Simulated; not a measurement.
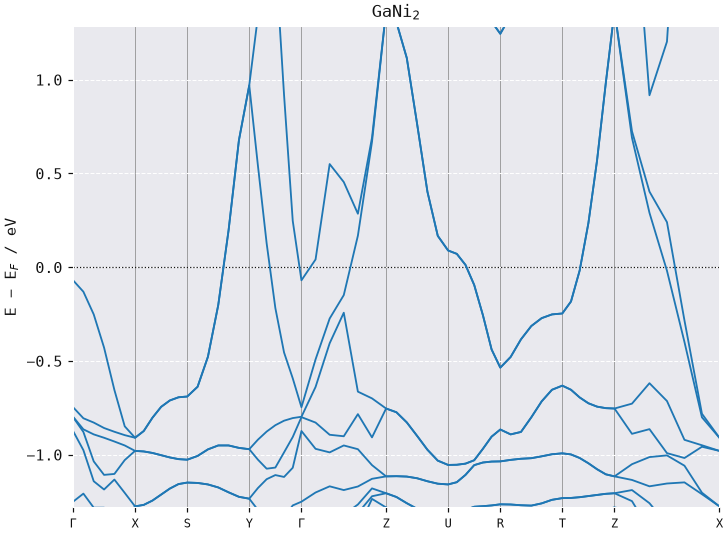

Source: calculation with the program.

Band structure. Energies are counted from the Fermi level. The path runs straight from each named point to the next. The path has few k points, so lines between them are rough.

> Which Bravais lattice do the labels of the path belong to?

A primitive orthorhombic lattice: the path Γ–X–S–Y–Γ–Z–U–R–T–Z–X runs through the special points of its Brillouin zone.

Input of the run:

```
crystal:
  lattice:
    - [3.139525, 0.0, 0.0]
    - [0.0, 4.287126, 0.0]
    - [0.0, 0.0, 5.093438]
  atoms:
    - { symbol: Ga, position: [0.0, 0.0, 0.0] }
    - { symbol: Ga, position: [0.5, 0.5, 0.5] }
    - { symbol: Ni, position: [0.0, 0.22, 0.36] }
    - { symbol: Ni, position: [0.5, 0.28, 0.86] }
    - { symbol: Ni, position: [0.0, 0.78, 0.64] }
    - { symbol: Ni, position: [0.5, 0.72, 0.14] }
  symmetry: { tolerance: 0.0003 }
kpoints:
  mp_grid: { grid: [10, 8, 7], shift: [0, 0, 0] }
  band_path:
    path:
      - [0.0, 0.0, 0.0]
      - [0.0, 0.5, 0.0]
      - [0.0, 0.5, 0.5]
      - [0.0, 0.0, 0.5]
      - [0.0, 0.0, 0.0]
      - [0.5, 0.0, 0.0]
      - [0.5, 0.5, 0.0]
      - [0.5, 0.5, 0.5]
      - [0.5, 0.0, 0.5]
      - [0.5, 0.0, 0.0]
      - [0.0, 0.5, 0.0]
    npoints: 6
magnetization:
  spin_polarized: false
scf:
  occupations: { method: fermi_dirac }
  lower_state_search: "off"
  max_iter: 200
hamiltonian:
  pseudopotentials: { kind: paw }
  xc: r2scan
basis:
  ecutwfc: 500
  fft_grid_basis: typed
output:
  forces: true
  stress: true
  eigenvalues: true
  bader: true
  populations: true
  elf: true
  write_potential: true
  volumetric_format: npy
  dos:
    e_range: [-12, 8]
    de: 0.05
    projected: { site_lists: { Ga: [Ga], Ni: [Ni] } }
checkpoint:
  read: saved_state
```

> Metal, semiconductor or insulator?

A metal: bands cross the Fermi level along this path.

The run has no spin polarisation, so a magnetic state may lie lower. The structure was built from a prototype or by substitution, so it need not be a known phase. The atoms aren't at rest in this cell (largest force 1.4 eV/Å), so the relaxed material can differ. The cell is at 49 GPa in this functional.

The run behind this (6 atoms in its input) needed 2 min of wall time on one thread (processor not recorded). The program was a development build.
